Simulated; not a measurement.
Molecular dynamics, with input and output: CH₆AlFO₂

- system: CH₆AlFO₂
- method: UKS BHLYP-D4/STO-3G

It belongs to a series of runs on one base structure; here: dynamics from the start.

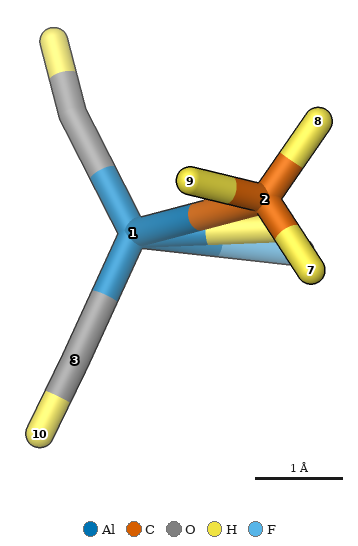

*The starting structure (stick view, seen at a tilt; atoms are numbered from 1 in the order of the input). Sticks mark near contacts.*

### What the run reported

- outcome: refused by the program
- hardware: 1 thread of Arm Neoverse V1, 24 GiB of memory available, shared host

### What went wrong

The program refused the input: “YAML parse error: error: line 20 column 7: hamiltonian.xc: unknown variant `bhlyp`, expected one of `lda`, `lda-pw`, `pw92`, `pbe`, `pbesol`, `rpbe`, `revpbe`, `blyp`, `pbe0`, `revpbe0`, `b3lyp`, `b3lyp5`, `hse06`, `wpbeh`, `hiss`, `lc_wpbe`, `cam_b3lyp`, `hf`, `r2scan`, `r2scanh`, `r2scan0`, `r2scan50` --> …”

### Input file
```yaml
crystal:
  periodic: [false, false, false]
  atoms:
    - { symbol: Al, position_ang: [-0.2719, -0.7414, 0.3237] }
    - { symbol: C, position_ang: [0.5452, 1.1747, -0.6255] }
    - { symbol: O, position_ang: [-1.2135, -1.494, -0.7751] }
    - { symbol: O, position_ang: [0.7841, -1.3825, 1.3923] }
    - { symbol: H, position_ang: [-0.4482, 1.0061, 0.3438] }
    - { symbol: F, position_ang: [-1.3099, 0.88, 1.1866] }
    - { symbol: H, position_ang: [-0.0328, 1.7072, -1.3772] }
    - { symbol: H, position_ang: [1.1673, 1.882, -0.083] }
    - { symbol: H, position_ang: [1.2393, 0.532, -1.1783] }
    - { symbol: H, position_ang: [-1.8012, -1.9769, -1.3333] }
    - { symbol: H, position_ang: [1.3415, -1.5874, 2.1259] }
magnetization:
  spin_polarized: true
basis:
  gaussian: { orbitals: STO-3G }
hamiltonian:
  xc: bhlyp
  dispersion: d4
md:
  timestep: 0.5
  n_steps: 150
  ensemble: nve
  temperature: 600.0
  initial_velocities: maxwell_boltzmann
  seed: 372701
```

Launched with:
```bash
dft run input.yaml --threads 1 --pin off --max-ram 2048MiB --backend cpu --events-out ev --progress --plain --runs-dir out
```

### Log
```
Error: YAML parse error: error: line 20 column 7: hamiltonian.xc: unknown variant `bhlyp`, expected one of `lda`, `lda-pw`, `pw92`, `pbe`, `pbesol`, `rpbe`, `revpbe`, `blyp`, `pbe0`, `revpbe0`, `b3lyp`, `b3lyp5`, `hse06`, `wpbeh`, `hiss`, `lc_wpbe`, `cam_b3lyp`, `hf`, `r2scan`, `r2scanh`, `r2scan0`, `r2scan50`
  --> <input>:20:7
   |
18 |   gaussian: { orbitals: STO-3G }
19 | hamiltonian:
20 |   xc: bhlyp
   |       ^ hamiltonian.xc: unknown variant `bhlyp`, expected one of `lda`, `lda-pw`, `pw92`, `pbe`, `pbesol`, `rpbe`, `revpbe`, `blyp`, `pbe0`, `revpbe0`, `b3lyp`, `b3lyp5`, `hse06`, `wpbeh`, `hiss`, `lc_wpbe`, `cam_b3lyp`, `hf`, `r2scan`, `r2scanh`, `r2scan0`, `r2scan50`
21 |   dispersion: d4
22 | md:
   |
```

The BHLYP-D4/STO-3G dynamics run behind this (11 atoms in its input) lasted 0.01 s of wall time on one thread of Arm Neoverse V1. The machine was shared, so the time is rough. The program was a development build.
